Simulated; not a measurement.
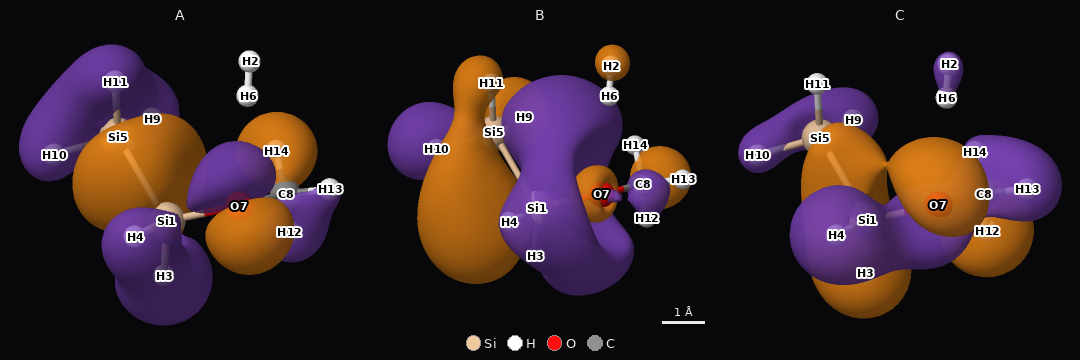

Figure. CH8OSi2···H2. Three frontier orbitals at ±0.06 Å⁻³ᐟ² (orange and purple are the two phases), in no order.

The product side of a reaction path; geometry: PBE0-D4/def2-TZVP.

The calculation used an electronic-structure code, RKS PBE0-D4/def2-TZVPP.

```xyz
14

Si   -0.9420   -1.0241    0.0497
H     2.7076    0.3688    1.6092
H    -1.9357   -1.2599   -1.0409
H    -1.0238   -2.1335    1.0321
Si   -1.4405    1.0297    1.0775
H     2.3011   -0.1038    1.1971
O     0.5893   -1.0738   -0.5603
C     1.0147   -0.2302   -1.6053
H    -1.2983    2.1572    0.1147
H    -2.8509    1.0037    1.5553
H    -0.5470    1.2888    2.2381
H     0.3770   -0.3346   -2.4911
H     2.0335   -0.5107   -1.8769
H     1.0152    0.8224   -1.2991
```

Q: Order the three orbitals by energy and name them.

A: C is the HOMO−1 (−8.78 eV). It lies mainly on O7 (about 40 %), Si1 (about 15 %), C8 (about 10 %), H3 (about 10 %), H4 (about 5 %) and H12 (about 5 %). A is the HOMO (−7.67 eV). It lies mainly on O7 (about 25 %), Si5 (about 25 %), Si1 (about 20 %) and H3 (about 5 %). B is the LUMO (−0.30 eV). Its weight (Hirshfeld) is mainly on Si1 (about 40 %), Si5 (about 25 %) and O7 (about 5 %).

Q: What is the HOMO–LUMO gap?

A: 7.37 eV between the orbital energies.

The PBE0-D4/def2-TZVPP run behind this (14 atoms in its input) needed 2.1 s on 8 threads of Arm Neoverse V1. The command was `dft run in.yaml --threads 8 --pin off --events-out ev --progress --plain --max-ram 19148MiB`. The host was shared, and the program was a development build.
